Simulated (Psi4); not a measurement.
SnH$_{2}$ClO$_{2}$: single-point calculation

SnH$_{2}$ClO$_{2}$, multiplicity 2, computed with PBE/def2-TZVP, UKS, core potentials def2 (Psi4 1.11).

The geometry comes from this level: PBE0-D4/def2-TZVP.

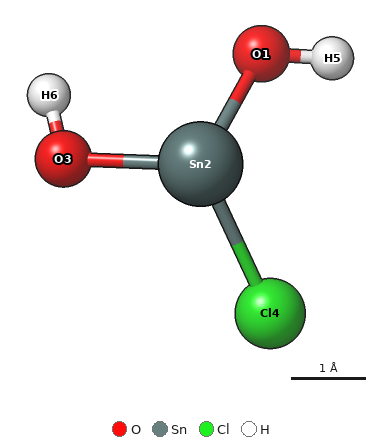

Fig. 1: The structure (ball-and-stick view, seen on its broad side; atoms are numbered from 1 in the order of the input). Sticks mark near contacts.

Input file (clh2o2sn.in):
```
memory 1600 mb

molecule {
  0 2
  O     -0.447400     1.400500    -0.158300
  Sn     0.371800    -0.318200    -0.659700
  O      1.256500    -0.847900     1.007700
  Cl    -1.328200    -1.877100    -1.106600
  H     -1.182700     1.666400    -0.718500
  H      1.372100    -0.087800     1.589200
  symmetry c1
}

set {
  basis                def2-TZVP
  reference            uks
  puream               true
  scf_type             df
  dft_radial_points    99
  dft_spherical_points 590
  maxiter              100
}

energy('pbe')
print_variables()
```

Run as:
```bash
psi4 clh2o2sn.in clh2o2sn.out -n 1
```

Output:
```
Psi4 1.11 release

   => Loading Basis Set <=

    Name: DEF2-TZVP
    Role: ORBITAL
    Keyword: BASIS

    !!!  WARNING: ECP capability is in beta. Please check occupations closely.  !!!

         ---------------------------------------------------------
                                   SCF
                              UKS Reference
                        1 Threads,   1525 MiB Core
         ---------------------------------------------------------

  ==> Geometry <==

    Molecular point group: c1
    Full point group: C1

    Geometry (in Angstrom), charge = 0, multiplicity = 2:

       Center              X                  Y                   Z               Mass
    ------------   -----------------  -----------------  -----------------  -----------------
         O           -0.507049421227     1.894807946711     0.388789779136    15.994914619570
         SN           0.312150578773     0.176107946711    -0.112610220864   119.902201630000
         O            1.196850578773    -0.353592053289     1.554789779136    15.994914619570
         CL          -1.387849421227    -1.382792053289    -0.559510220864    34.968852682000
         H           -1.242349421227     2.160707946711    -0.171410220864     1.007825032230
         H            1.312450578773     0.406507946711     2.136289779136     1.007825032230

  Running in c1 symmetry.

  Rotational constants: A =      0.15770  B =      0.07637  C =      0.06081 [cm^-1]
  Rotational constants: A =   4727.69285  B =   2289.54357  C =   1823.17338 [MHz]
  Nuclear repulsion =  256.603148415413614

  Charge       = 0
  Multiplicity = 2
  Electrons    = 57
  Nalpha       = 29
  Nbeta        = 28

  ==> Algorithm <==

  SCF Algorithm Type is DF.
  DIIS enabled.
  MOM disabled.
  Fractional occupation disabled.
  Guess Type is SAD.
  Energy threshold   = 1.00e-06
  Density threshold  = 1.00e-06
  Integral threshold = 1.00e-12

  ==> Primary Basis <==

  Basis Set: DEF2-TZVP
    Blend: DEF2-TZVP
    Number of shells: 59
    Number of basis functions: 161
    Number of Cartesian functions: 185
    Spherical Harmonics?: true
    Max angular momentum: 3

  Core potential: DEF2-TZVP
    Number of shells: 4
    Number of ECP primitives: 18
    Number of ECP core electrons: 28
    Max angular momentum: 3

  ==> DFT Potential <==

   => LibXC <=

    Version 7.1.2

   => Composite Functional: PBE <=

    PBE GGA Exchange-Correlation Functional

    Deriv               =              1
    GGA                 =           TRUE
    Meta                =          FALSE

    Exchange Hybrid     =          FALSE
    MP2 Hybrid          =          FALSE

   => Exchange Functionals <=

    1.0000     XC_GGA_X_PBE

   => Correlation Functionals <=

    1.0000     XC_GGA_C_PBE

   => LibXC Density Thresholds  <==

    XC_GGA_C_PBE:  1.00E-12
    XC_GGA_X_PBE:  1.00E-15

   => Molecular Quadrature <=

    Radial Scheme          =       TREUTLER
    Pruning Scheme         =           NONE
    Nuclear Scheme         =       TREUTLER

    Blocking Scheme        =         OCTREE
    BS radius alpha        =              1
    Pruning alpha          =              1
    Radial Points          =             99
    Spherical Points       =            590
    Total Points           =         335404
    Total Blocks           =           2474
    Max Points             =            256
    Max Functions          =            152
    Weights Tolerance      =       1.00E-15

   => Loading Basis Set <=

    Name: (DEF2-TZVP AUX)
    Role: JKFIT
    Keyword: DF_BASIS_SCF

  ==> Integral Setup <==

  DFHelper Memory: AOs need 0.107 GiB; user supplied 0.107 GiB.
  SCF_SUBTYPE=INCORE selected. In-core MEM_DF algorithm will be used.
  Using in-core AOs.

  ==> MemDFJK: Density-Fitted J/K Matrices <==

    J tasked:                   Yes
    K tasked:                    No
    wK tasked:                   No
    Memory [MiB]:               109
    Algorithm:                 Core
    Schwarz Cutoff:           1E-12
    Mask sparsity (%):       4.8378
    Fitting Condition:        1E-10

   => Auxiliary Basis Set <=

  Basis Set: (DEF2-TZVP AUX)
    Blend: DEF2-UNIVERSAL-JKFIT
    Number of shells: 146
    Number of basis functions: 536
    Number of Cartesian functions: 690
    Spherical Harmonics?: true
    Max angular momentum: 5

  Cached 50.0% of DFT collocation blocks in 0.524 [GiB].

  Minimum eigenvalue in the overlap matrix is 3.0811360986E-03.
  Reciprocal condition number of the overlap matrix is 5.8198422333E-04.
    Using symmetric orthogonalization.

  ==> Pre-Iterations <==

  SCF Guess: Superposition of Atomic Densities via on-the-fly atomic UHF (no occupation information).

 WARNING: Atomic UHF is not converging! Try casting from a smaller basis or call Rob at CCMST.
   -------------------------
    Irrep   Nso     Nmo
   -------------------------
     A        161     161
   -------------------------
    Total     161     161
   -------------------------

  ==> Iterations <==

                           Total Energy        Delta E     RMS |[F,P]|

   @DF-UKS iter SAD:  -824.51961065636578   -8.24520e+02   0.00000e+00
   @DF-UKS iter   1:  -825.06005921412350   -5.40449e-01   9.05163e-03 DIIS/ADIIS
   @DF-UKS iter   2:  -816.02024422540626    9.03981e+00   2.36140e-02 DIIS/ADIIS
   @DF-UKS iter   3:  -825.77554692764716   -9.75530e+00   3.96783e-03 DIIS/ADIIS
   @DF-UKS iter   4:  -825.83143696330148   -5.58900e-02   3.35213e-03 DIIS/ADIIS
   @DF-UKS iter   5:  -825.94957292887489   -1.18136e-01   6.78141e-04 DIIS/ADIIS
   @DF-UKS iter   6:  -825.95614551992571   -6.57259e-03   2.98758e-04 DIIS/ADIIS
   @DF-UKS iter   7:  -825.95678497532333   -6.39455e-04   1.86422e-04 DIIS/ADIIS
   @DF-UKS iter   8:  -825.95707857195032   -2.93597e-04   8.00886e-05 DIIS
   @DF-UKS iter   9:  -825.95714525778294   -6.66858e-05   1.83024e-05 DIIS
   @DF-UKS iter  10:  -825.95714900125256   -3.74347e-06   3.63983e-06 DIIS
   @DF-UKS iter  11:  -825.95714914396046   -1.42708e-07   1.39456e-06 DIIS
   @DF-UKS iter  12:  -825.95714916682334   -2.28629e-08   2.65409e-07 DIIS
  Energy and wave function converged.

  ==> Post-Iterations <==

   Electrons on quadrature grid:
      Nalpha   =   29.0000005620 ; deviation = 5.620e-07
      Nbeta    =   28.0000004939 ; deviation = 4.939e-07
      Ntotal   =   57.0000010559 ; deviation = 1.056e-06

   @Spin Contamination Metric:   1.903850880E-03
   @S^2 Expected:                7.500000000E-01
   @S^2 Observed:                7.519038509E-01
   @S   Expected:                5.000000000E-01
   @S   Observed:                5.000000000E-01

    Orbital Energies [Eh]
    ---------------------

    Alpha Occupied:

       1A   -100.651631     2A    -18.766141     3A    -18.764417
       4A     -9.165925     5A     -6.987551     6A     -6.980361
       7A     -6.980101     8A     -4.926025     9A     -3.308923
      10A     -3.306203    11A     -3.304954    12A     -0.993611
      13A     -0.984947    14A     -0.973259    15A     -0.970200
      16A     -0.969450    17A     -0.903743    18A     -0.881242
      19A     -0.735122    20A     -0.494660    21A     -0.441691
      22A     -0.388461    23A     -0.329426    24A     -0.319480
      25A     -0.308670    26A     -0.287982    27A     -0.281828
      28A     -0.276382    29A     -0.219212

    Alpha Virtual:

      30A     -0.040374    31A     -0.036164    32A     -0.029208
      33A      0.034650    34A      0.053261    35A      0.078126
      36A      0.093730    37A      0.113038    38A      0.168149
      39A      0.185917    40A      0.191976    41A      0.199959
      42A      0.219141    43A      0.237248    44A      0.322354
      45A      0.335503    46A      0.340564    47A      0.353755
      48A      0.373121    49A      0.385323    50A      0.416291
      51A      0.429145    52A      0.443282    53A      0.458452
      54A      0.469198    55A      0.486275    56A      0.509781
      57A      0.522749    58A      0.569520    59A      0.587021
      60A      0.625677    61A      0.633937    62A      0.690406
      63A      0.696531    64A      0.716352    65A      0.740692
      66A      0.790780    67A      0.817463    68A      0.835921
      69A      0.839019    70A      0.908150    71A      0.934923
      72A      0.984201    73A      1.031683    74A      1.044177
      75A      1.062755    76A      1.108596    77A      1.190705
      78A      1.220256    79A      1.263739    80A      1.401795
      81A      1.446537    82A      1.560930    83A      1.588971
      84A      1.661605    85A      1.673539    86A      1.679034
      87A      1.706403    88A      1.712827    89A      1.776700
      90A      1.797545    91A      1.835796    92A      1.895925
      93A      1.981956    94A      1.988457    95A      1.999260
      96A      2.003453    97A      2.007344    98A      2.013529
      99A      2.038521   100A      2.047685   101A      2.082046
     102A      2.131397   103A      2.152022   104A      2.156750
     105A      2.161881   106A      2.183028   107A      2.210700
     108A      2.283065   109A      2.295515   110A      2.324626
     111A      2.384398   112A      2.393702   113A      2.414118
     114A      2.452081   115A      2.481213   116A      2.544022
     117A      2.552136   118A      2.568801   119A      2.601751
     120A      2.754144   121A      2.785315   122A      2.968595
     123A      3.149078   124A      3.522184   125A      3.655997
     126A      3.672219   127A      4.977455   128A      4.992993
     129A      5.004864   130A      5.010764   131A      5.034316
     132A      5.041926   133A      5.059997   134A      5.072436
     135A      5.262912   136A      5.266986   137A      5.299663
     138A      5.305506   139A      6.015103   140A      6.025659
     141A      6.178382   142A      6.196807   143A      6.266749
     144A      6.278818   145A      6.282964   146A      6.337762
     147A      6.560648   148A      6.567339   149A      6.819200
     150A      6.836385   151A     10.524163   152A     10.528599
     153A     10.692909   154A     24.694595   155A     36.150181
     156A     36.677171   157A     36.802855   158A     36.819431
     159A     42.949803   160A     43.028805   161A    113.448554

    Beta Occupied:

       1A   -100.650406     2A    -18.762295     3A    -18.760523
       4A     -9.164812     5A     -6.984601     6A     -6.979406
       7A     -6.979326     8A     -4.924698     9A     -3.306969
      10A     -3.304557    11A     -3.304021    12A     -0.989611
      13A     -0.981146    14A     -0.969406    15A     -0.967255
      16A     -0.966140    17A     -0.896238    18A     -0.873937
      19A     -0.728513    20A     -0.487156    21A     -0.437130
      22A     -0.380190    23A     -0.317927    24A     -0.309058
      25A     -0.301650    26A     -0.282955    27A     -0.278268
      28A     -0.271804

    Beta Virtual:

      29A     -0.188324    30A     -0.028946    31A     -0.025824
      32A     -0.016597    33A      0.040643    34A      0.059903
      35A      0.088932    36A      0.101541    37A      0.119127
      38A      0.178947    39A      0.197220    40A      0.200101
      41A      0.208934    42A      0.229078    43A      0.244624
      44A      0.326579    45A      0.340197    46A      0.349071
      47A      0.357404    48A      0.375982    49A      0.389261
      50A      0.421675    51A      0.438637    52A      0.450158
      53A      0.462718    54A      0.474988    55A      0.492611
      56A      0.513815    57A      0.529152    58A      0.576408
      59A      0.592225    60A      0.638040    61A      0.643128
      62A      0.700404    63A      0.706450    64A      0.728159
      65A      0.752190    66A      0.797651    67A      0.829964
      68A      0.844276    69A      0.844618    70A      0.926762
      71A      0.951618    72A      1.000417    73A      1.041775
      74A      1.053746    75A      1.076050    76A      1.119591
      77A      1.199927    78A      1.222750    79A      1.267110
      80A      1.406265    81A      1.450361    82A      1.563134
      83A      1.591760    84A      1.668440    85A      1.676873
      86A      1.683987    87A      1.712688    88A      1.720067
      89A      1.784847    90A      1.803155    91A      1.844988
      92A      1.901579    93A      1.986999    94A      1.993887
      95A      2.002001    96A      2.005820    97A      2.009226
      98A      2.017997    99A      2.043858   100A      2.054442
     101A      2.089310   102A      2.136753   103A      2.157755
     104A      2.161462   105A      2.165141   106A      2.186798
     107A      2.216807   108A      2.291487   109A      2.303781
     110A      2.331396   111A      2.392215   112A      2.402074
     113A      2.423114   114A      2.458897   115A      2.487519
     116A      2.550969   117A      2.555733   118A      2.576854
     119A      2.610751   120A      2.761521   121A      2.792268
     122A      2.976547   123A      3.157999   124A      3.530242
     125A      3.659933   126A      3.676892   127A      4.985625
     128A      5.001527   129A      5.013410   130A      5.019275
     131A      5.045920   132A      5.053742   133A      5.071968
     134A      5.083972   135A      5.266101   136A      5.273031
     137A      5.305410   138A      5.314353   139A      6.021256
     140A      6.030892   141A      6.188075   142A      6.207866
     143A      6.278347   144A      6.293121   145A      6.298046
     146A      6.348556   147A      6.574754   148A      6.580647
     149A      6.824619   150A      6.841925   151A     10.526437
     152A     10.529910   153A     10.698355   154A     24.696740
     155A     36.151314   156A     36.681952   157A     36.804712
     158A     36.820231   159A     42.954236   160A     43.033238
     161A    113.449136

    Final Occupation by Irrep:
              A
    DOCC [    28 ]
    SOCC [     1 ]
    NA   [    29 ]
    NB   [    28 ]

  @DF-UKS Final Energy:  -825.95714916682334

   => Energetics <=

    Nuclear Repulsion Energy =            256.6031484154136137
    One-Electron Energy =               -1732.5069297898867262
    Two-Electron Energy =                 713.9016418773807118
    DFT Exchange-Correlation Energy =     -63.9550096697310195
    Empirical Dispersion Energy =           0.0000000000000000
    VV10 Nonlocal Energy =                  0.0000000000000000
    Total Energy =                       -825.9571491668233421

  UHF NO Occupations:
  HONO-2 :   27  A 1.9998761
  HONO-1 :   28  A 1.9994279
  HONO-0 :   29  A 1.0000000
  LUNO+0 :   30  A 0.0005721
  LUNO+1 :   31  A 0.0001239
  LUNO+2 :   32  A 0.0000782
  LUNO+3 :   33  A 0.0000482

Computation Completed

Properties will be evaluated at   0.000000,   0.000000,   0.000000 [a0]

Properties computed using the SCF density matrix

 Multipole Moments:

 ------------------------------------------------------------------------------------
     Multipole            Electronic (a.u.)      Nuclear  (a.u.)        Total (a.u.)
 ------------------------------------------------------------------------------------

 L = 1.  Multiply by 2.5417464519 to convert [e a0] to [Debye]
 Dipole X            :         21.2857402          -21.0470458            0.2386944
 Dipole Y            :          9.7366925           -8.9500208            0.7866717
 Dipole Z            :        -10.8457934           10.4396359           -0.4061574
 Magnitude           :                                                    0.9169467

 ------------------------------------------------------------------------------------

	total time  =         23 seconds =       0.38 minutes

  Variable Map:
  ----------------------------------------------------------------------------
  "CURRENT ENERGY"              =>    -825.957149166823
  "CURRENT REFERENCE ENERGY"    =>    -825.957149166823
  "DD SOLVATION ENERGY"         =>       0.000000000000
  "DFT FUNCTIONAL TOTAL ENERGY" =>    -825.957149166823
  "DFT TOTAL ENERGY"            =>    -825.957149166823
  "DFT VV10 ENERGY"             =>       0.000000000000
  "DFT XC ENERGY"               =>     -63.955009669731
  "GRID ELECTRONS ALPHA"        =>      29.000000562028
  "GRID ELECTRONS BETA"         =>      28.000000493920
  "GRID ELECTRONS TOTAL"        =>      57.000001055948
  "NUCLEAR REPULSION ENERGY"    =>     256.603148415414
  "ONE-ELECTRON ENERGY"         =>   -1732.506929789887
  "PCM POLARIZATION ENERGY"     =>       0.000000000000
  "PE ENERGY"                   =>       0.000000000000
  "SCF ITERATION ENERGY"        =>    -825.957149166823
  "SCF ITERATIONS"              =>      12.000000000000
  "SCF TOTAL ENERGY"            =>    -825.957149166823
  "TWO-ELECTRON ENERGY"         =>     713.901641877381
  "XC GRID RADIAL POINTS"       =>      99.000000000000
  "XC GRID SPHERICAL POINTS"    =>     590.000000000000
  "XC GRID TOTAL POINTS"        =>  335404.000000000000

  Array Variable Map:
  ----------------------------------------------------------------------------
  "CURRENT DIPOLE"              =>       0.238694400057 ... -0.406157445722 1 by 3
  "SCF DIPOLE"                  =>       0.238694400057 ... -0.406157445722 1 by 3
  "SCF TOTAL ENERGIES"          =>    -824.519610656366 ... -825.957149166823 1 by 13

    Psi4 run time: 0:00:24.06
```

Key numbers:

```tsv
quantity	value
outcome	converged
total energy	−825.957149 hartree
basis functions	161
⟨S²⟩	0.752
dipole moment	2.33 D
hardware	1 thread of AMD EPYC (Zen 5), 16 GiB of memory available, shared host
wall time	26 s
peak memory	0.87 GiB
```
